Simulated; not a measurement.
Run report: CH6O2Si2, single-point calculation

System: CH6O2Si2, multiplicity 4, SMILES [SiH3]OC1O[SiH2]1.
Method: UKS r2SCANh-d3bjatm/def2-SVPD.

The geometry comes from this level: PBE0-D4/def2-TZVP.

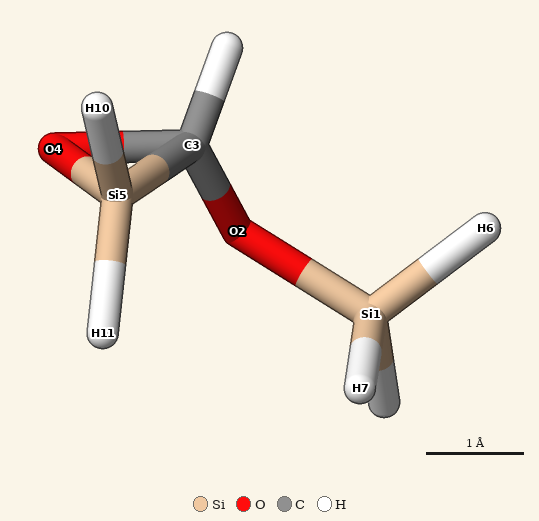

**Figure 1.** The structure as given in the input (stick view, seen at an oblique angle; atoms are numbered from 1 in the order of the input). Bond lengths as drawn: C–H 1.09 Å, C–O 1.38 to 1.43 Å, C–Si 1.83 Å, H–Si 1.48 to 1.49 Å and O–Si 1.65 to 1.67 Å.

Outcome

| quantity | value |
| --- | --- |
| outcome | refused by the program |
| hardware | 4 threads of Arm Neoverse V2, 23 GiB of memory available, shared host |

A setting was made wrong on purpose: the charge and multiplicity don't fit the number of electrons. The program refused the input: “a molecule whose nuclei and cores have a total charge of 56 cannot have a net charge of 0 together with 3 unpaired electrons”

Input file
```yaml
crystal:
  periodic: [false, false, false]
  atoms:
    - {symbol: Si, position_ang: [-1.843525, 0.194687, 0.176823]}
    - {symbol: O, position_ang: [-0.512769, -0.282815, 1.029832]}
    - {symbol: C, position_ang: [0.750538, 0.174789, 0.714615]}
    - {symbol: O, position_ang: [1.754450, -0.841578, 0.824388]}
    - {symbol: Si, position_ang: [1.671456, -0.359666, -0.775144]}
    - {symbol: H, position_ang: [-2.083857, 1.654747, 0.325983]}
    - {symbol: H, position_ang: [-1.647792, -0.104245, -1.268126]}
    - {symbol: H, position_ang: [-2.982223, -0.570200, 0.730888]}
    - {symbol: H, position_ang: [1.012865, 1.066632, 1.286459]}
    - {symbol: H, position_ang: [2.855580, 0.349401, -1.308469]}
    - {symbol: H, position_ang: [1.090477, -1.338751, -1.716648]}
basis:
  gaussian: {orbitals: def2-SVPD}
magnetization: {spin_polarized: true, initial_magnetization: 3}
hamiltonian: {xc: {name: r2SCANh}, dispersion: d3bjatm}
accuracy: high
output: {forces: true}
```

Launched with:
```bash
dft run in.yaml --threads 4 --pin off --events-out ev --progress --plain --max-ram 10444MiB
```

What the program printed
```
Error: a molecule whose nuclei and cores have a total charge of 56 cannot have a net charge of 0 together with 3 unpaired electrons
```

The run behind this (11 atoms in its input) lasted 0.05 s of wall time on 4 threads of Arm Neoverse V2. The machine was shared with other jobs. The program was a development build.
